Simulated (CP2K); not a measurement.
# C2H8OSSn (SMILES CS[CH2][SnH2][OH]), step by step, part 3 of 4

CP2K 2026.2. The steps go on from the part before.

**4. The doublet cation: a structure relaxation at GFN0-xTB (run 3)**

File job.inp:

```
&global
    project_name job
    run_type GEO_OPT
    print_level LOW
&end

&force_eval
    method Quickstep
    &dft
        charge 1
        multiplicity 2
        uks T
        ! Quickstep
        &qs
            method XTB
            eps_default 1.0E-10
            &xtb
                gfn_type 0
                check_atomic_charges F
            &end
        &end
        &poisson
            periodic NONE
            poisson_solver ANALYTIC
        &end
        ! self-consistent field
        &scf
            scf_guess ATOMIC
            eps_scf 1.0E-07
            max_scf 150
            added_mos 8
            &diagonalization
                algorithm STANDARD
            &end
            &mixing
                method DIRECT_P_MIXING
                alpha 0.4
            &end
        &end
        ! extra output
        &print
            &moments
                periodic F
                reference COM
                max_moment 1
            &end
            &mulliken OFF
            &end
            &hirshfeld OFF
            &end
        &end
    &end
    ! atoms, cell and kinds
    &subsys
        &cell
            abc 21.4 19.6 20.2
            periodic NONE
        &end
        &coord
            C      8.719963    10.486849    11.549772
            S     10.299121    11.336836    11.775817
            C     10.992799    11.009059    10.121520
            Sn    11.345899     8.950094     9.551369
            O     12.763501     8.740724     8.241891
            H      8.143922    10.956070    10.749048
            H      8.892376     9.430192    11.312708
            H      8.173138    10.564252    12.490740
            H     11.957132    11.529249    10.127177
            H     10.361992    11.507244     9.377268
            H     11.639893     7.923354    10.863596
            H     10.088411     8.177684     8.737150
            H     13.590016     9.175653     8.450599
        &end
        &topology
            &center_coordinates
            &end
        &end
    &end
&end

&motion
    &geo_opt
        optimizer BFGS
        max_iter 100
        max_force 4.5E-04
        rms_force 3.0E-04
    &end
    ! extra output
    &print
        &trajectory
            &each
                geo_opt 1
            &end
        &end
        &forces ON
            &each
                geo_opt 1
            &end
        &end
        &restart OFF
        &end
        &restart_history OFF
        &end
    &end
&end
```

Launch:

```
$ OMP_NUM_THREADS=1 cp2k.psmp -i job.inp > job.out 2>&1
```

Log:

```text
CP2K| version string:                                       CP2K version 2026.2
 CP2K| Input file name                                                   job.inp

 GLOBAL| Basis set file name                                           BASIS_SET
 GLOBAL| Potential file name                                           POTENTIAL
 GLOBAL| Coordinate file name                                      __STD_INPUT__
 GLOBAL| Method name                                                        CP2K
 GLOBAL| Project name                                                        job
 GLOBAL| Run type                                                        GEO_OPT
 GLOBAL| FFT library                                                       FFTW3
 GLOBAL| Diagonalization library                                       ScaLAPACK
 GLOBAL| Global print level                                                  LOW
 GLOBAL| Total number of message passing processes                             1
 GLOBAL| Number of threads for this process                                    1
 GLOBAL| CPU model name                                                  UNKNOWN

 GENERATE|  Preliminary Number of Bonds generated:                             0
 GENERATE|  Achieved consistency in connectivity generation.

 TOTAL NUMBERS AND MAXIMUM NUMBERS

  Total number of            - Atomic kinds:                                   5
                             - Atoms:                                         13
                             - Shell sets:                                    28
                             - Shells:                                        28
                             - Primitive Cartesian functions:                200
                             - Cartesian basis functions:                     48
                             - Spherical basis functions:                     46

  Maximum angular momentum of the orbital basis functions:                     2
                        added MOs                                         8    8
                        --------------------------------------------------------
                        No outer SCF

 BFGS| Use rational function optimization for step estimation:                NO
 BFGS| Use model Hessian for initial guess:                                  YES
 BFGS| Restart Hessian:                                                       NO
 BFGS| Trust radius:                                                       0.472

 *******************************************************************************
 ***                     STARTING GEOMETRY OPTIMIZATION                      ***
 ***                                   BFGS                                  ***
 *******************************************************************************
 EEQ| Molecular solver time[s]                                             0.000

 Extrapolation method: initial_guess

 Spin 1

 Number of electrons:                                                         16
 Number of occupied orbitals:                                                 16
 Number of molecular orbitals:                                                24

 Spin 2

 Number of electrons:                                                         15
 Number of occupied orbitals:                                                 15
 Number of molecular orbitals:                                                23

 Number of orbital functions:                                                 46
 Number of independent orbital functions:                                     46

 Diagonalization                       Time:      0.00            -15.8302536863
  Core Hamiltonian energy:                                    -17.25645080149645
  Repulsive potential energy:                                   0.14479519533245
  SRB Correction energy:                                       -0.00000000000000
  Charge equilibration energy:                                  1.28461810190915
  Dispersion energy:                                           -0.00321618207902

  Total energy:                                               -15.83025368633387

 TB_DIPOLE| Dipole type                                             non-periodic
 TB_DIPOLE| Ref. Point [Bohr]      20.60580877      18.23172150      18.37265756
 TB_DIPOLE| Moment [a.u.]          -1.65410854       3.18734812       2.78619533
 TB_DIPOLE| Moment [Debye]         -4.20432414       8.10143006       7.08180146
 TB_DIPOLE| Derivative [a.u.]       0.00000000       0.00000000       0.00000000
 EEQ| Molecular solver time[s]                                             0.000
 EEQ| Molecular solver time[s]                                             0.000

 ENERGY| Total FORCE_EVAL ( QS ) energy [hartree]            -15.830253686333869

 OPT| **************************************************************************
 OPT| Step number                                                              0
 OPT| Optimization method                                                   BFGS
 OPT| Total energy [hartree]                                      -15.8302536863
 OPT| Used time [s]                                                        0.011
 OPT| **************************************************************************
 OPT| Estimated peak process memory [MiB]                                    142

 --------------------------
 OPTIMIZATION STEP:      1
 --------------------------
 EEQ| Molecular solver time[s]                                             0.000

 Extrapolation method: ASPC

 Spin 1

[... 45 lines left out ...]
 OPT| Convergence limit for maximum step size                       0.0030000000
[... 51 lines left out ...]
 TB_DIPOLE| Derivative [a.u.]       0.00000000       0.00000000       0.00000000
[... 68 lines left out ...]
 TB_DIPOLE| Moment [a.u.]          -1.49420698       2.89286379       2.45003711
[... 68 lines left out ...]
 TB_DIPOLE| Dipole type                                             non-periodic
[... 66 lines left out ...]
  Dispersion energy:                                           -0.00323051897871
[... 68 lines left out ...]
  SRB Correction energy:                                       -0.00000000000000
[... 68 lines left out ...]
  Core Hamiltonian energy:                                    -17.26205649552647
[... 42 lines left out ...]
 OPT| Convergence limit for RMS gradient                            0.0003000000
[... 66 lines left out ...]
 OPT| Convergence limit for maximum gradient                        0.0004500000
[... 66 lines left out ...]
 OPT| Convergence limit for RMS step size                           0.0015000000
[... 66 lines left out ...]
 OPT| Convergence limit for maximum step size                       0.0030000000
[... 51 lines left out ...]
 TB_DIPOLE| Derivative [a.u.]       0.00000000       0.00000000       0.00000000
[... 68 lines left out ...]
 TB_DIPOLE| Moment [a.u.]          -1.48509340       2.54286473       2.42768400
[... 68 lines left out ...]
 TB_DIPOLE| Dipole type                                             non-periodic
[... 66 lines left out ...]
  Dispersion energy:                                           -0.00317741616012
[... 68 lines left out ...]
  SRB Correction energy:                                       -0.00000000000000
[... 68 lines left out ...]
  Core Hamiltonian energy:                                    -17.26300594009996
[... 42 lines left out ...]
 OPT| Convergence limit for RMS gradient                            0.0003000000
[... 66 lines left out ...]
 OPT| Convergence limit for maximum gradient                        0.0004500000
[... 66 lines left out ...]
 OPT| Convergence limit for RMS step size                           0.0015000000
[... 66 lines left out ...]
 OPT| Convergence limit for maximum step size                       0.0030000000
[... 70 lines left out ...]
 OPT| RMS gradient is converged                                              YES
[... 66 lines left out ...]
 OPT| Maximum gradient is converged                                          YES
[... 66 lines left out ...]
 OPT| RMS step size is converged                                              NO
[... 66 lines left out ...]
 OPT| Maximum step size is converged                                          NO
[... 59 lines left out ...]
 OPT| Total energy [hartree]                                      -15.8368204357
[... 60 lines left out ...]
 TB_DIPOLE| Moment [Debye]         -4.51425302       6.49716663       5.72341144
[... 68 lines left out ...]
 TB_DIPOLE| Ref. Point [Bohr]      20.91308819      17.93795951      18.54941386
[... 67 lines left out ...]
  Total energy:                                               -15.83682430217252
[... 67 lines left out ...]
  Charge equilibration energy:                                  1.28051747097419
[... 68 lines left out ...]
  Repulsive potential energy:                                   0.14910293410431
[... 42 lines left out ...]
 OPT| RMS gradient is converged                                              YES
[... 66 lines left out ...]
 OPT| Maximum gradient is converged                                          YES
[... 66 lines left out ...]
 OPT| RMS step size is converged                                              NO
[... 66 lines left out ...]
 OPT| Maximum step size is converged                                          NO
[... 59 lines left out ...]
 OPT| Total energy [hartree]                                      -15.8368375340
[... 60 lines left out ...]
 TB_DIPOLE| Moment [Debye]         -4.47252125       6.42989776       5.79558765
[... 68 lines left out ...]
 TB_DIPOLE| Ref. Point [Bohr]      20.90370645      17.94666567      18.54080087
[... 67 lines left out ...]
  Total energy:                                               -15.83684480267566
[... 67 lines left out ...]
  Charge equilibration energy:                                  1.28059732586132
[... 68 lines left out ...]
  Repulsive potential energy:                                   0.14901951979770
[... 42 lines left out ...]
 OPT| RMS gradient is converged                                              YES
[... 25 lines left out ...]
 Diagonalization                       Time:      0.00            -15.8368457961
  Core Hamiltonian energy:                                    -17.26325882205950
  Repulsive potential energy:                                   0.14897207526702
  SRB Correction energy:                                       -0.00000000000000
  Charge equilibration energy:                                  1.28060034051205
  Dispersion energy:                                           -0.00315938978282

  Total energy:                                               -15.83684579606326

 TB_DIPOLE| Dipole type                                             non-periodic
 TB_DIPOLE| Ref. Point [Bohr]      20.90156595      17.94648730      18.54153566
 TB_DIPOLE| Moment [a.u.]          -1.74445897       2.52814928       2.28464683
 TB_DIPOLE| Moment [Debye]         -4.43397202       6.42591389       5.80699246
 TB_DIPOLE| Derivative [a.u.]       0.00000000       0.00000000       0.00000000
 EEQ| Molecular solver time[s]                                             0.000
 EEQ| Molecular solver time[s]                                             0.000

 ENERGY| Total FORCE_EVAL ( QS ) energy [hartree]            -15.836845796063256

 OPT| **************************************************************************
 OPT| Step number                                                             82
 OPT| Optimization method                                                   BFGS
 OPT| Total energy [hartree]                                      -15.8368457961
 OPT| Effective energy change [hartree]                            -0.0000000847
 OPT| Predicted energy change [hartree]                            -0.0000000721
 OPT| Scaling factor                                                0.0000000000
 OPT| Step size                                                     0.0028677587
 OPT| Trust radius                                                  0.4724315332
 OPT| Decrease in energy                                                     YES
 OPT| Used time [s]                                                        0.013
 OPT|
 OPT| Maximum step size                                             0.0028677587
 OPT| Convergence limit for maximum step size                       0.0030000000
 OPT| Maximum step size is converged                                         YES
 OPT|
 OPT| RMS step size                                                 0.0011806771
 OPT| Convergence limit for RMS step size                           0.0015000000
 OPT| RMS step size is converged                                             YES
 OPT|
 OPT| Maximum gradient                                              0.0000263472
 OPT| Convergence limit for maximum gradient                        0.0004500000
 OPT| Maximum gradient is converged                                          YES
 OPT|
 OPT| RMS gradient                                                  0.0000113801
 OPT| Convergence limit for RMS gradient                            0.0003000000
 OPT| RMS gradient is converged                                              YES
 OPT| **************************************************************************
 OPT| Estimated peak process memory after this step [MiB]                    142

 *******************************************************************************
 ***                    GEOMETRY OPTIMIZATION COMPLETED                      ***
 *******************************************************************************

 write_final_structure: Optimization converged, writing XYZ file gladly:
  job-FINAL-1_82.xyz

 write_final_structure: Optimization converged, writing CIF file gladly:
  job-FINAL-1_82.cif

 write_final_structure: Done!

                    Reevaluating energy at the minimum
 EEQ| Molecular solver time[s]                                             0.000

 Extrapolation method: ASPC

 Spin 1

 Number of electrons:                                                         16
 Number of occupied orbitals:                                                 16
 Number of molecular orbitals:                                                24

 Spin 2

 Number of electrons:                                                         15
 Number of occupied orbitals:                                                 15
 Number of molecular orbitals:                                                23

 Number of orbital functions:                                                 46
 Number of independent orbital functions:                                     46

 Diagonalization                       Time:      0.00            -15.8368457961
  Core Hamiltonian energy:                                    -17.26325882205950
  Repulsive potential energy:                                   0.14897207526702
  SRB Correction energy:                                       -0.00000000000000
  Charge equilibration energy:                                  1.28060034051205
  Dispersion energy:                                           -0.00315938978282

  Total energy:                                               -15.83684579606326

 TB_DIPOLE| Dipole type                                             non-periodic
 TB_DIPOLE| Ref. Point [Bohr]      20.90156595      17.94648730      18.54153566
 TB_DIPOLE| Moment [a.u.]          -1.74445897       2.52814928       2.28464683
 TB_DIPOLE| Moment [Debye]         -4.43397202       6.42591389       5.80699246
 TB_DIPOLE| Derivative [a.u.]       0.00000000       0.00000000       0.00000000

 ENERGY| Total FORCE_EVAL ( QS ) energy [hartree]            -15.836845796063256

 MEMORY| Estimated peak process memory [MiB]                                 142

 -------------------------------------------------------------------------------
 -                                                                             -
 -                                T I M I N G                                  -
 -                                                                             -
 -------------------------------------------------------------------------------
 SUBROUTINE                       CALLS  ASD         SELF TIME        TOTAL TIME
                                MAXIMUM       AVERAGE  MAXIMUM  AVERAGE  MAXIMUM
 CP2K                                 1  1.0    0.002    0.002    1.107    1.107
 cp_geo_opt                           1  2.0    0.000    0.000    1.096    1.096
 geoopt_bfgs                          1  3.0    0.012    0.012    1.096    1.096
 cp_eval_at                          84  4.0    0.007    0.007    1.026    1.026
 qs_forces                           83  5.0    0.006    0.006    1.008    1.008
 qs_energies                         84  6.0    0.003    0.003    0.816    0.816
 init_scf_run                        84  7.0    0.001    0.001    0.379    0.379
 scf_env_initial_rho_setup           84  8.0    0.001    0.001    0.363    0.363
 wfi_extrapolate                     84  9.0    0.004    0.004    0.361    0.361
 dbcsr_multiply_generic            1146 11.6    0.019    0.019    0.324    0.324
 build_gfn0_xtb_matrices            167  7.0    0.274    0.274    0.322    0.322
 cp_dbcsr_plus_fm_fm_t              502 10.0    0.003    0.003    0.238    0.238
 cp_dbcsr_sm_fm_multiply            644 10.0    0.004    0.004    0.234    0.234
 qs_energies_init_hamiltonians       84  7.0    0.000    0.000    0.172    0.172
 do_nonscf                           84  7.0    0.005    0.005    0.166    0.166
 -------------------------------------------------------------------------------

 -------------------------------------------------------------------------------
```

It took 1.3 s on 1 thread of Arm Neoverse V2, shared host.

The path in brief:

| step | energy from the first frame kept (eV) | largest force (eV/Å) |
| --- | --- | --- |
| 1 | 0.0000 | 0.7850 |
| 5 | -0.0504 | 0.2165 |
| 9 | -0.0718 | 0.1324 |
| 13 | -0.0843 | 0.0682 |
| 17 | -0.0891 | 0.0615 |
| 21 | -0.0948 | 0.0626 |
| 25 | -0.0990 | 0.1223 |
| 29 | -0.1021 | 0.0267 |
| 33 | -0.1042 | 0.0677 |
| 37 | -0.1064 | 0.0679 |
| 41 | -0.1126 | 0.1276 |
| 45 | -0.1177 | 0.1078 |
| 49 | -0.1207 | 0.0509 |
| 53 | -0.1217 | 0.0368 |
| 57 | -0.1224 | 0.0149 |
| 61 | -0.1226 | 0.0336 |
| 65 | -0.1231 | 0.0336 |
| 69 | -0.1233 | 0.0231 |
| 73 | -0.1235 | 0.0197 |
| 77 | -0.1237 | 0.0173 |
| 81 | -0.1239 | 0.0060 |
| 83 | -0.1239 | 0.0016 |

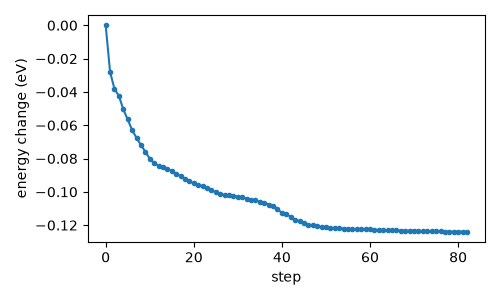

Energy along the run.

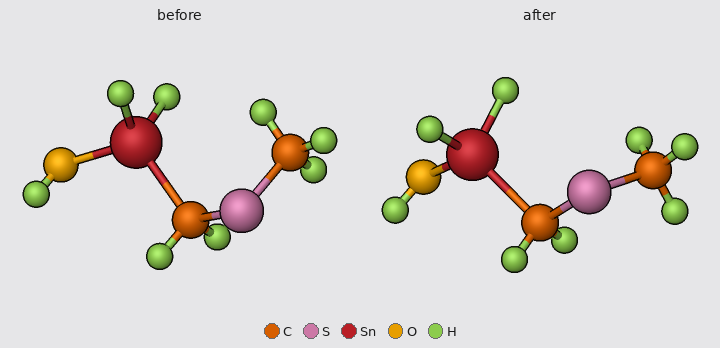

Before and after, at one scale.

After the run. Bond lengths: C1–S2 1.780 Å, S2–C3 1.751 Å, C3–Sn4 2.200 Å, Sn4–O5 1.930 Å, C1–H6 1.094 Å, C1–H7 1.093 Å, C1–H8 1.094 Å, C3–H9 1.096 Å, C3–H10 1.092 Å, Sn4–H11 1.700 Å, Sn4–H12 1.691 Å, O5–H13 0.958 Å. Some angles: C1–S2–C3 101.9°, S2–C3–Sn4 110.5°, C3–Sn4–O5 115.5°, S2–C1–H6 109.4°, S2–C1–H7 110.7°, S2–C1–H8 106.7°, S2–C3–H9 107.2°, S2–C3–H10 112.5°, Sn4–C3–H9 106.4°, Sn4–C3–H10 109.9°.

(Continued in part 4 of 4.)
